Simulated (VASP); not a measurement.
# Driving VASP from ASE on YSi, part 2 of 3

Do ASE scripts that read YSi from different structure formats give one answer, and do several routes find one equilibrium volume? All runs use LDA. Left out of this account: 1 further run (fields: a reference on another mesh). The start is a computed cell from the Materials Project.

VASP 6.6.1; LDA; plane waves and PAW (Y_sv, Si).

So far. Step 2 (Self-consistent run (LDA, through ASE)): The pressure is -4.84 GPa and the largest force 0.066 eV/Å, so the cell is not at a minimum at these settings. Step 3 (A single point (LDA, through ASE)): The energy lies +9.58 meV an atom from the first script, since this cell and mesh sample the zone at other points.

## 4. Relaxing cell and atoms (LDA, through ASE)

System of this step: YSi. It takes space group Cmcm (No. 63, orthorhombic). The conventional cell has a = 4.287 Å, b = 10.568 Å, c = 3.834 Å, α = 90.00°, β = 90.00°, γ = 90.00°. Nearest to Y lie 7 Si at 2.96 to 3.13 Å. Nearest to Si lie 2 Si at 2.49 Å and 7 Y at 2.96 to 3.13 Å. Farther neighbours are not listed.

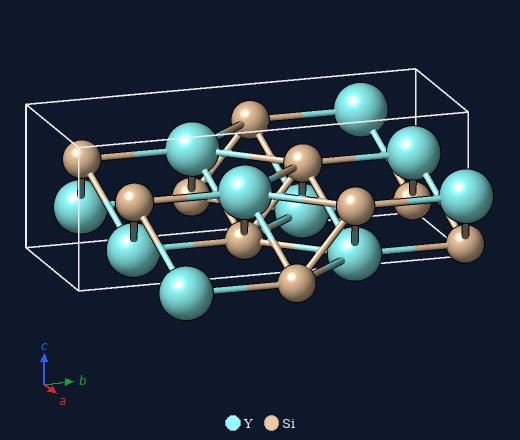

The cell of this step (yttrium teal, silicon light orange). 2×1×1 conventional cells are drawn. Some periodic images of atoms are drawn too.

The start need not lie at this functional's minimum. ISIF = 3 frees volume, shape and positions, and EDIFFG sets the threshold on forces and stress at which the search stops.

Input file run.py:

```python
import numpy as np
from ase.calculators.vasp import Vasp
from ase import Atoms

atoms = Atoms(['Y', 'Y', 'Si', 'Si'],
              cell=[[2.14329902, -5.28377383, 0.0], [2.14329902, 5.28377383, 0.0], [0.0, 0.0, 3.83365494]],
              scaled_positions=[[0.14062782, 0.85937218, 0.25], [0.85937218, 0.14062782, 0.75], [0.42447612, 0.57552388, 0.25], [0.57552388, 0.42447612, 0.75]],
              pbc=True)

calc = Vasp(
    xc='lda',
    pp='LDA',
    prec='Accurate',
    encut=400,
    ediff=1e-06,
    nelm=100,
    ismear=-1,
    sigma=0.05,
    lreal=False,
    algo='Normal',
    nbands=21,
    lasph=True,
    lorbit=11,
    lwave=False,
    lcharg=False,
    kpar=4,
    ibrion=2,
    nsw=60,
    isif=3,
    ediffg=-0.01,
    pp_version='64',
    setups={'Y': '_sv', 'Si': ''},
    kpts=(8, 8, 8),
    gamma=True,
    txt='vasp.out',
)
atoms.calc = calc

print("energy (eV):", round(atoms.get_potential_energy(), 6))
print("Fermi level (eV):", round(calc.get_fermi_level(), 4))
print("forces (eV/A):")
print(np.round(atoms.get_forces(), 4))
print("stress (GPa, Voigt, tension positive):", np.round(atoms.get_stress() * 160.21766, 3))
print("cell (A, degrees):", np.round(atoms.cell.cellpar(), 4))
print("volume (A^3):", round(atoms.get_volume(), 4))
print("positions:")
print(np.round(atoms.get_scaled_positions(), 5))
```

The projector-augmented-wave data sets are Y_sv and Si (LDA family, release 64).

Command:

```console
$ export ASE_VASP_COMMAND="mpirun -np 4 vasp_std"
$ python run.py
```

The log of the run:

```text
energy (eV): -29.566216
Fermi level (eV): 5.7801
forces (eV/A):
[[ 0.      0.0026 -0.    ]
 [ 0.     -0.0026  0.    ]
 [ 0.      0.0028 -0.    ]
 [ 0.     -0.0028  0.    ]]
stress (GPa, Voigt, tension positive): [-0.01  -0.012 -0.005  0.    -0.    -0.   ]
cell (A, degrees): [  5.6002   5.6002   3.7746  90.      90.     135.9452]
volume (A^3): 82.3146
positions:
[[0.14065 0.85935 0.25   ]
 [0.85935 0.14065 0.75   ]
 [0.42393 0.57607 0.25   ]
 [0.57607 0.42393 0.75   ]]
```

Wall time 3.9 min (4 MPI ranks of AMD EPYC 7R43, shared host); peak memory 1 GiB.

ASE turned this into the INCAR:

```
ENCUT = 400.000000
SIGMA = 0.050000
EDIFF = 1.00e-06
EDIFFG = -1.00e-02
ALGO = Normal
PREC = Accurate
IBRION = 2
ISIF = 3
ISMEAR = -1
KPAR = 4
LORBIT = 11
NBANDS = 21
NELM = 100
NSW = 60
LASPH = .TRUE.
LCHARG = .FALSE.
LWAVE = .FALSE.
LREAL = .FALSE.
```

ASE turned this into the KPOINTS:

```
KPOINTS created by Atomic Simulation Environment
0
Gamma
8 8 8
0 0 0
```

VASP's own log, vasp.out:

```text
[... set-up lines as in an earlier step ...]
 entering main loop
       N       E                     dE             d eps       ncg     rms          rms(c)
DAV:   1     0.102780638329E+03    0.10278E+03   -0.12595E+04  4418   0.110E+03
DAV:   2    -0.211845653363E+02   -0.12397E+03   -0.11936E+03  5177   0.258E+02
DAV:   3    -0.305940670841E+02   -0.94095E+01   -0.92869E+01  7788   0.458E+01
DAV:   4    -0.309356593822E+02   -0.34159E+00   -0.34053E+00  5718   0.905E+00
DAV:   5    -0.309473142769E+02   -0.11655E-01   -0.11653E-01  6666   0.147E+00    0.400E+01
DAV:   6    -0.296234894698E+02    0.13238E+01   -0.33680E+00  5058   0.777E+00    0.283E+01
DAV:   7    -0.295546373863E+02    0.68852E-01   -0.20022E+00  6885   0.625E+00    0.518E+00
DAV:   8    -0.295032556541E+02    0.51382E-01   -0.42833E-01  5074   0.303E+00    0.111E+00
DAV:   9    -0.295026670352E+02    0.58862E-03   -0.22764E-02  6391   0.887E-01    0.287E-01
DAV:  10    -0.295025761577E+02    0.90878E-04   -0.11915E-03  6267   0.226E-01    0.776E-02
DAV:  11    -0.295025626109E+02    0.13547E-04   -0.55581E-05  6590   0.478E-02    0.290E-02
DAV:  12    -0.295025620851E+02    0.52580E-06   -0.71329E-06  5334   0.150E-02
   1 F= -.29502562E+02 E0= -.29493827E+02  d E =-.295026E+02
 curvature:   0.00 expect dE= 0.000E+00 dE for cont linesearch  0.000E+00
 trial: gam= 0.00000 g(F)=  0.595E-03 g(S)=  0.250E+00 ort = 0.000E+00 (trialstep = 0.100E+01)
 search vector abs. value=  0.250E+00
 bond charge predicted
       N       E                     dE             d eps       ncg     rms          rms(c)
DAV:   1    -0.308856838547E+02   -0.13831E+01   -0.31743E+01  5846   0.356E+01    0.113E+01
DAV:   2    -0.298076353168E+02    0.10780E+01   -0.32425E+00  4966   0.118E+01    0.462E+00
DAV:   3    -0.294466121970E+02    0.36102E+00   -0.23204E+00  6842   0.780E+00    0.401E+00
DAV:   4    -0.294792768841E+02   -0.32665E-01   -0.23450E-01  5924   0.201E+00    0.376E+00
DAV:   5    -0.295159897026E+02   -0.36713E-01   -0.58806E-02  7027   0.986E-01    0.985E-01
DAV:   6    -0.295204631136E+02   -0.44734E-02   -0.72117E-03  5375   0.568E-01    0.395E-01
DAV:   7    -0.295229112597E+02   -0.24481E-02   -0.34390E-03  7538   0.199E-01    0.193E-01
DAV:   8    -0.295234914206E+02   -0.58016E-03   -0.12009E-03  7365   0.104E-01    0.256E-01
DAV:   9    -0.295234588685E+02    0.32552E-04   -0.19849E-04  5330   0.687E-02    0.583E-02
DAV:  10    -0.295234591598E+02   -0.29130E-06   -0.13603E-05  6055   0.189E-02    0.156E-02
DAV:  11    -0.295234592322E+02   -0.72422E-07   -0.44020E-07  3345   0.474E-03
   2 F= -.29523459E+02 E0= -.29515193E+02  d E =-.208971E-01
[...]
3 F= -.29574139E+02 E0= -.29565718E+02  d E =-.715767E-01
[...]
4 F= -.29574123E+02 E0= -.29565708E+02  d E =-.715610E-01
[...]
5 F= -.29574578E+02 E0= -.29566148E+02  d E =-.454898E-03
[...]
6 F= -.29574637E+02 E0= -.29566197E+02  d E =-.513414E-03
[...]
7 F= -.29574641E+02 E0= -.29566196E+02  d E =-.453180E-05
 trial-energy change:   -0.000005  1 .order   -0.000003   -0.000084    0.000077
 step:   0.5217(harm=  0.5217)  dis= 0.00007  next Energy=   -29.574658 (dE=-0.217E-04)
 bond charge predicted
       N       E                     dE             d eps       ncg     rms          rms(c)
DAV:   1    -0.295747388831E+02   -0.98831E-04   -0.21386E-03  5319   0.302E-01    0.935E-02
DAV:   2    -0.295746849970E+02    0.53886E-04   -0.31530E-04  5543   0.103E-01    0.415E-02
DAV:   3    -0.295746531767E+02    0.31820E-04   -0.15598E-04  7611   0.636E-02    0.312E-02
DAV:   4    -0.295746555935E+02   -0.24168E-05   -0.13024E-05  6595   0.170E-02    0.302E-02
DAV:   5    -0.295746583739E+02   -0.27803E-05   -0.58925E-06  6163   0.825E-03    0.796E-03
DAV:   6    -0.295746581001E+02    0.27374E-06   -0.65982E-07  2475   0.622E-03
   8 F= -.29574658E+02 E0= -.29566216E+02  d E =-.215909E-04
 curvature:  -0.26 expect dE=-0.612E-06 dE for cont linesearch -0.302E-06
 trial: gam=-0.09134 g(F)=  0.144E-05 g(S)=  0.901E-06 ort = 0.981E-05 (trialstep = 0.908E+00)
 search vector abs. value=  0.124E-05
 reached required accuracy - stopping structural energy minimisation
```

Parts of OUTCAR (step 4):

```text
  LATTYP: Found a base centered orthorhombic cell.
 ALAT       =     4.2865980400
 B/A-ratio  =     2.4652527625
 C/A-ratio  =     0.8943350658

 Found    105 irreducible k-points:

   NELECT =      30.0000    total number of electrons

 E-fermi :   5.7801

 k-point     1 :       0.0000    0.0000    0.0000
  band No.  band energies     occupation
    ...
     10      -0.2659      2.00000
     11       3.0025      2.00000
     12       3.4472      2.00000
     13       4.1547      2.00000
     14       4.4071      2.00000
     15       6.0153      0.01794
     16       6.6192      0.00000
     17       7.5563      0.00000
     18       8.4052      0.00000
     19       8.4134      0.00000
    ...

 k-point     2 :       0.1250    0.0000    0.0000
  band No.  band energies     occupation
    ...
     10      -0.1688      2.00000
     11       2.3400      2.00000
     12       3.9735      2.00000
     13       4.0530      2.00000
     14       4.4374      2.00000
     15       6.1403      0.00149
     16       6.3741      0.00001
     17       7.1597      0.00000
     18       7.6361      0.00000
     19       8.6680      0.00000
    ...

  Total        0.0053003      0.0062903      0.0026521      0.0000000     -0.0000000      0.0000000
  in kB        0.1031662      0.1224346      0.0516198      0.0000000     -0.0000000      0.0000000
  external PRESSURE =       0.0924069 kB  Pullay stress =       0.0000000 kB

  energy-cutoff  :      400.00
  volume of cell :       82.31
      direct lattice vectors                 reciprocal lattice vectors
     2.100359626 -5.191420532  0.000000000     0.238054471 -0.096312752  0.000000000
     2.100359626  5.191420532 -0.000000000     0.238054471  0.096312752 -0.000000000
     0.000000000  0.000000000  3.774564364     0.000000000  0.000000000  0.264931235

 POSITION                                       TOTAL-FORCE (eV/Angst)
 -----------------------------------------------------------------------------------
      2.10036      3.73110      0.94364         0.000000      0.002628     -0.000000
      2.10036     -3.73110      2.83092         0.000000     -0.002628      0.000000
      2.10036      0.78982      0.94364         0.000000      0.002826     -0.000000
      2.10036     -0.78982      2.83092         0.000000     -0.002826      0.000000
 -----------------------------------------------------------------------------------
    total drift:                                0.000000      0.000000     -0.000000

  FREE ENERGIE OF THE ION-ELECTRON SYSTEM (eV)
  ---------------------------------------------------
  free  energy   TOTEN  =       -29.5746581001 eV

  energy  without entropy=      -29.5577743717  energy(sigma->0) =      -29.56621624

 reached required accuracy - stopping structural energy minimisation

 total charge
# of ion       s       p       d       f       tot
--------------------------------------------------
    1        2.196   6.411   1.138   0.030   9.775
    2        2.196   6.411   1.138   0.030   9.775
    3        0.772   0.933   0.000   0.000   1.704
    4        0.772   0.933   0.000   0.000   1.704
--------------------------------------------------
tot          5.935  14.686   2.276   0.061  22.958

[... 7 parts as in an earlier step ...]

[... 5 further parts left out ...]
```

CONTCAR:

```
Y  Si
   1.00000000000000
     2.1003596264709512   -5.1914205323772453    0.0000000000000000
     2.1003596264709512    5.1914205323772453   -0.0000000000000000
     0.0000000000000000    0.0000000000000000    3.7745643641344242
  Y               Si
     2     2
Direct
     0.1406478521991665    0.8593521478008336    0.2500000000000000
     0.8593521478008336    0.1406478521991665    0.7500000000000000
     0.4239305878931814    0.5760694121068185    0.2500000000000000
     0.5760694121068185    0.4239305878931814    0.7500000000000000
```

The run keeps the 8 symmetry operations of its start, so it cannot find a distortion of lower symmetry.

The steps of the relaxation:

| step | energy less that of the first step (eV) | largest force (eV/Å) | pressure (GPa) | volume (Å³) |
| --- | --- | --- | --- | --- |
| 1 | 0.0000 | 0.0660 | -4.84 | 86.83 |
| 2 | -0.0209 | 0.1233 | 4.83 | 78.84 |
| 3 | -0.0716 | 0.0662 | -0.02 | 82.35 |
| 4 | -0.0716 | 0.0668 | 0.10 | 82.26 |
| 5 | -0.0720 | 0.0249 | 0.09 | 82.25 |
| 6 | -0.0721 | 0.0040 | 0.09 | 82.24 |
| 7 | -0.0721 | 0.0033 | -0.09 | 82.38 |
| 8 | -0.0721 | 0.0028 | 0.01 | 82.31 |

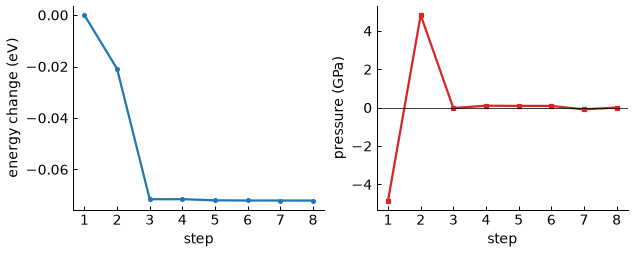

Energy and pressure along the relaxation.

| conventional cell, symmetrised | before | after | change |
| --- | --- | --- | --- |
| a (Å) | 4.287 | 4.201 | -2.0 % |
| b (Å) | 10.568 | 10.383 | -1.7 % |
| c (Å) | 3.834 | 3.775 | -1.5 % |
| volume (Å³/atom) | 21.71 | 20.58 | -5.2 % |

The relaxed structure:

```xyz
4
Lattice="2.1004 -5.1914 0.0000 2.1004 5.1914 0.0000 0.0000 0.0000 3.7746" Properties=species:S:1:pos:R:3 pbc="T T T"
Y     2.1004    3.7311    0.9436
Y     2.1004   -3.7311    2.8309
Si    2.1004    0.7898    0.9436
Si    2.1004   -0.7898    2.8309
```

This step gave:

- electrons: 30
- bands: 21
- irreducible k-points: 105
- free energy (TOTEN): -29.57 eV
- energy at zero smearing: -29.57 eV
- Fermi energy: 5.780 eV
- pressure: 0.009241 GPa
- SCF cycles over all ionic steps: 62

It ends with a largest force of 0.003 eV/Å and a pressure of 0.01 GPa.

## 5. Energy against volume, from ASE (LDA)

An ASE loop scales the volume and fits the energies, which gives the bulk modulus from energies alone.

Input file run.py:

```python
import numpy as np
from ase.calculators.vasp import Vasp
from ase.io import read
from ase.eos import EquationOfState
from ase.units import GPa

atoms = read('YSi.cif')

calc = Vasp(
    xc='lda',
    pp='LDA',
    prec='Accurate',
    encut=400,
    ediff=1e-06,
    nelm=100,
    ismear=-1,
    sigma=0.05,
    lreal=False,
    algo='Normal',
    nbands=21,
    lasph=True,
    lorbit=11,
    lwave=False,
    lcharg=False,
    kpar=4,
    isif=2,
    pp_version='64',
    setups={'Y': '_sv', 'Si': ''},
    kpts=(8, 8, 8),
    gamma=True,
    txt='vasp.out',
)
atoms.calc = calc

cell, volumes, energies = atoms.get_cell(), [], []
for x in [0.94, 0.96, 0.98, 1.0, 1.02, 1.04, 1.06]:
    atoms.set_cell(cell * x ** (1 / 3), scale_atoms=True)
    volumes.append(atoms.get_volume())
    energies.append(atoms.get_potential_energy())
    print(f"{x:.2f}  V = {volumes[-1]:.4f} A^3  E = {energies[-1]:.6f} eV")
v0, e0, b0 = EquationOfState(volumes, energies, eos="birchmurnaghan").fit()
print(f"V0 = {v0:.4f} A^3  E0 = {e0:.6f} eV  B0 = {b0 / GPa:.2f} GPa")
```

Input file YSi.cif:

```cif
data_YSi
_cell_length_a 5.70192919
_cell_length_b 5.70192919
_cell_length_c 3.83365494
_cell_angle_alpha 90.00000000
_cell_angle_beta 90.00000000
_cell_angle_gamma 135.84131965
_space_group_name_H-M_alt 'P1'
_space_group_name_Hall 'P 1'
_space_group_IT_number 1
loop_
_space_group_symop_operation_xyz
'x,y,z'
loop_
_atom_site_label
_atom_site_type_symbol
_atom_site_symmetry_multiplicity
_atom_site_Wyckoff_symbol
_atom_site_fract_x
_atom_site_fract_y
_atom_site_fract_z
_atom_site_occupancy
Y1 Y 1 a 0.1406278200 0.8593721800 0.2500000000 1
Y2 Y 1 a 0.8593721800 0.1406278200 0.7500000000 1
Si1 Si 1 a 0.4244761200 0.5755238800 0.2500000000 1
Si2 Si 1 a 0.5755238800 0.4244761200 0.7500000000 1
```

The log of the run:

```text
0.94  V = 81.6202 A^3  E = -29.562301 eV
0.96  V = 83.3568 A^3  E = -29.560594 eV
0.98  V = 85.0934 A^3  E = -29.537015 eV
1.00  V = 86.8300 A^3  E = -29.493827 eV
1.02  V = 88.5666 A^3  E = -29.433046 eV
1.04  V = 90.3032 A^3  E = -29.356486 eV
1.06  V = 92.0398 A^3  E = -29.265787 eV
V0 = 82.3529 A^3  E0 = -29.564405 eV  B0 = 101.84 GPa
```

It took 4.8 min on 4 MPI ranks; peak memory 0.96 GiB; 19 min of CPU time.

The INCAR that ASE wrote:

```
ENCUT = 400.000000
SIGMA = 0.050000
EDIFF = 1.00e-06
ALGO = Normal
PREC = Accurate
ISIF = 2
ISMEAR = -1
KPAR = 4
LORBIT = 11
NBANDS = 21
NELM = 100
LASPH = .TRUE.
LCHARG = .FALSE.
LWAVE = .FALSE.
LREAL = .FALSE.
```

The KPOINTS that ASE wrote:

```
KPOINTS created by Atomic Simulation Environment
0
Gamma
8 8 8
0 0 0
```

VASP's own log, vasp.out (the last of its runs):

```text
[banner, memory and clock lines left out]
running    4 mpi-ranks, on    1 nodes
 distrk:  each k-point on    1 cores,    4 groups
 distr:  one band on    1 cores,    1 groups

 POSCAR found type information on POSCAR Y Si
 POSCAR found :  2 types and       4 ions
 LDA part: xc-table for (Slater(with rela. corr.)+CA(PZ))
 , standard interpolation
 POSCAR, INCAR and KPOINTS ok, starting setup
 FFT: planning ... GRIDC
 FFT: planning ... GRID_SOFT
 FFT: planning ... GRID
 WAVECAR not read
 WARNING: random wavefunctions but no delay for mixing, default for NELMDL
 entering main loop
       N       E                     dE             d eps       ncg     rms          rms(c)
DAV:   1     0.103888433092E+03    0.10389E+03   -0.12456E+04  4418   0.109E+03
DAV:   2    -0.210312139927E+02   -0.12492E+03   -0.12029E+03  5262   0.255E+02
DAV:   3    -0.304089981890E+02   -0.93778E+01   -0.92361E+01  7773   0.455E+01
DAV:   4    -0.307802841099E+02   -0.37129E+00   -0.36998E+00  5806   0.922E+00
DAV:   5    -0.307921961300E+02   -0.11912E-01   -0.11909E-01  6669   0.152E+00    0.364E+01
DAV:   6    -0.294052796713E+02    0.13869E+01   -0.36097E+00  5114   0.776E+00    0.261E+01
DAV:   7    -0.293174404730E+02    0.87839E-01   -0.19006E+00  6789   0.601E+00    0.564E+00
DAV:   8    -0.292758668027E+02    0.41574E-01   -0.35533E-01  5152   0.275E+00    0.106E+00
DAV:   9    -0.292751190096E+02    0.74779E-03   -0.20084E-02  6457   0.830E-01    0.298E-01
DAV:  10    -0.292750533529E+02    0.65657E-04   -0.11963E-03  6456   0.228E-01    0.612E-02
DAV:  11    -0.292750405678E+02    0.12785E-04   -0.55076E-05  6157   0.434E-02    0.277E-02
DAV:  12    -0.292750398410E+02    0.72685E-06   -0.84469E-06  6060   0.154E-02
   1 F= -.29275040E+02 E0= -.29265787E+02  d E =-.185055E-01
```

From OUTCAR (step 5):

```text
   ENCUT  =  400.0 eV  29.40 Ry    5.42 a.u.   9.48  9.48  6.37*2*pi/ulx,y,z

   NELECT =      30.0000    total number of electrons

 E-fermi :   5.0363

 k-point     1 :       0.0000    0.0000    0.0000
  band No.  band energies     occupation
    ...
     10      -0.8828      2.00000
     11       2.2492      2.00000
     12       2.7314      2.00000
     13       3.3862      2.00000
     14       3.8576      2.00000
     15       5.1918      0.08542
     16       5.6817      0.00000
     17       6.6458      0.00000
     18       7.4111      0.00000
     19       7.4550      0.00000
    ...

  Total       -5.0838580     -5.2689860     -5.1236663     -0.0898848      0.0000000      0.0000000
  in kB      -88.4969140    -91.7195178    -89.1898743     -1.5646633      0.0000000      0.0000000
  external PRESSURE =     -89.8021020 kB  Pullay stress =       0.0000000 kB

 POSITION                                       TOTAL-FORCE (eV/Angst)
 -----------------------------------------------------------------------------------
     -2.76675      3.48058      0.97721        -0.127528      0.051730      0.000000
      4.40964      0.56956      2.93163         0.127528     -0.051730     -0.000000
      0.06737      2.33095      0.97721        -0.016314      0.006618      0.000000
      1.57552      1.71919      2.93163         0.016314     -0.006618     -0.000000
 -----------------------------------------------------------------------------------
    total drift:                               -0.000000      0.000000     -0.000000

  FREE ENERGIE OF THE ION-ELECTRON SYSTEM (eV)
  ---------------------------------------------------
  free  energy   TOTEN  =       -29.2750398410 eV

  energy  without entropy=      -29.2565343187  energy(sigma->0) =      -29.26578708

[... 4 parts as in an earlier step ...]

[... 12 further parts left out ...]
```

This step gave:

| Quantity | Value |
| --- | --- |
| bulk modulus | 101.8 GPa |
| equilibrium volume of the fit | 20.59 Å³/atom |

The fitted volume lies +0.05 % from the relaxed one.

(Continued in part 3 of 3.)

[Lines on the potential files, build, host, timing and source positions are cut from VASP's logs without a mark.]

[Logs are printed without paths, hosts, clocks, repeated set-up lines and the standing remarks that a program may print on its own settings, such as how far it seeks lower states.]

[Hosts, paths, dates, database ids (printed as entryN), source tags and the programs' standing remarks are cut or masked in the printed files.]

[A measured line is paired with the nearest computed mode of its activity, which favours agreement.]

[In band tables of VASP the shares of atoms and orbitals are scaled to a sum of 1 inside the atoms' spheres.]
